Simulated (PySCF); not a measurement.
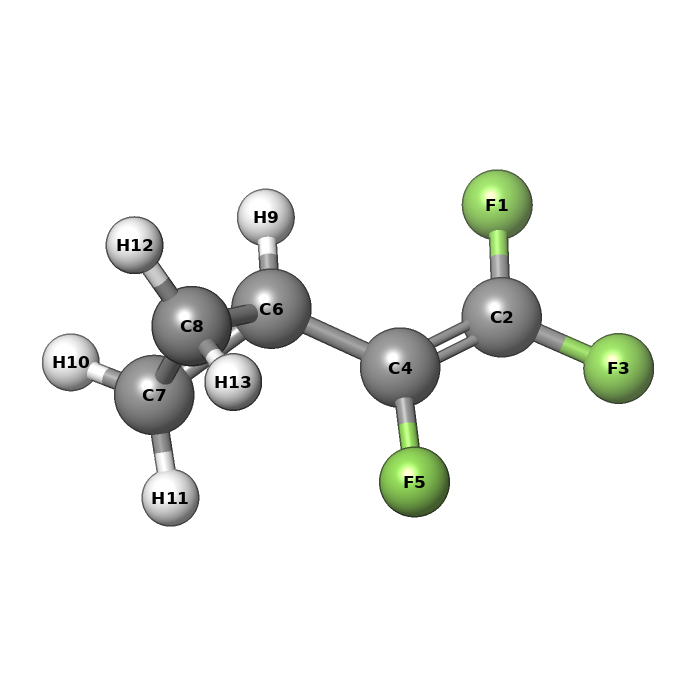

The geometry was computed by an optimisation with GFN2-xTB. No frequency run is at hand to confirm it as a minimum. Method: B3LYP/pcJ-1 indirect spin-spin coupling, non-relativistic, gas phase (PySCF 2.14.0). Isotopes: 13C, 19F, 1H.

Give the spin–spin coupling constants of these pairs, with the number of bonds between them: F1/C2, C2/F3, C4/F5, F1/F3, C2/F5, F3/C4, F1/C6, F1/F5, F3/C6, F5/C8, F5/H9.

| pair | bonds apart | J (Hz) |
| --- | --- | --- |
| F1, C2 | 1 | −352.9 |
| C2, F3 | 1 | −371.4 |
| C4, F5 | 1 | −298.7 |
| F1, F3 | 2 | 21.9 |
| C2, F5 | 2 | 48.6 |
| F3, C4 | 2 | 13.7 |
| F1, C6 | 3 | −1.9 |
| F1, F5 | 3 | −155.1 |
| F3, C6 | 3 | −2.9 |
| F5, C8 | 3 | 0.9 |
| F5, H9 | 3 | 27.7 |

Density functionals are unreliable for couplings to fluorine, so those rows may be far off.

Time and hardware: the B3LYP/pcJ-1 indirect spin-spin coupling run behind this (13 atoms in its input) needed 69 s of wall time on one thread (processor not recorded).
